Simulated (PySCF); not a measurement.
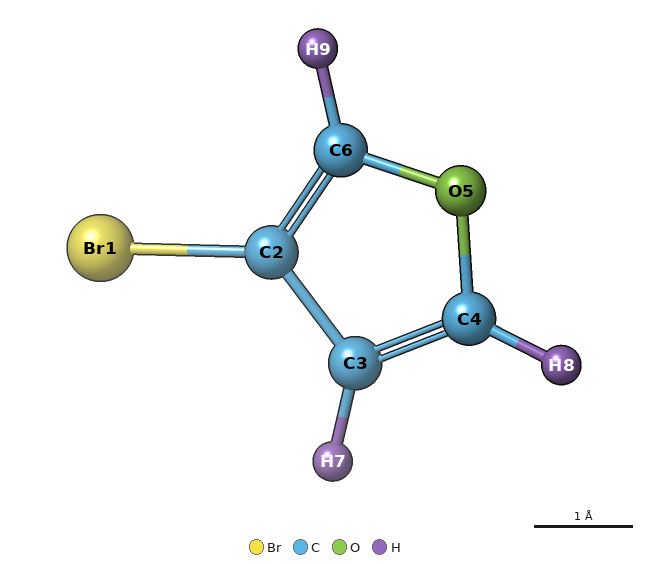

Orthographic view. Atoms fade into the background with distance from the viewer. The geometry was computed by an optimisation with PBE0-D3(BJ)/def2-SVP. No frequency run is at hand to confirm it as a minimum.

Write a MOL file (V2000) with the atoms in numerical order, bonds sorted by atom number with the orders drawn, and coordinates in the frame of the picture: x right, y up, z towards the viewer, origin at the mean position.

```
C4H3BrO
                    3D

  9  9  0  0  0  0  0  0  0  0999 V2000
   -2.6400    0.1900   -0.8800 Br  0  0  0  0  0  0  0  0  0  0  0  0
   -0.8800    0.1400   -0.2700 C   0  0  0  0  0  0  0  0  0  0  0  0
   -0.0100   -1.0000   -0.2400 C   0  0  0  0  0  0  0  0  0  0  0  0
    1.1600   -0.5400    0.2800 C   0  0  0  0  0  0  0  0  0  0  0  0
    1.0700    0.7800    0.5600 O   0  0  0  0  0  0  0  0  0  0  0  0
   -0.1600    1.2000    0.2200 C   0  0  0  0  0  0  0  0  0  0  0  0
   -0.2500   -2.0100   -0.5600 H   0  0  0  0  0  0  0  0  0  0  0  0
    2.1100   -1.0200    0.5000 H   0  0  0  0  0  0  0  0  0  0  0  0
   -0.4000    2.2400    0.3900 H   0  0  0  0  0  0  0  0  0  0  0  0
  1  2  1  0
  2  3  1  0
  2  6  2  0
  3  4  2  0
  3  7  1  0
  4  5  1  0
  4  8  1  0
  5  6  1  0
  6  9  1  0
M  END
```

Run time: the PBE0-D3(BJ)/def2-SVP geometry optimisation behind this (9 atoms in its input) needed 36 s of wall time on one thread (processor not recorded).
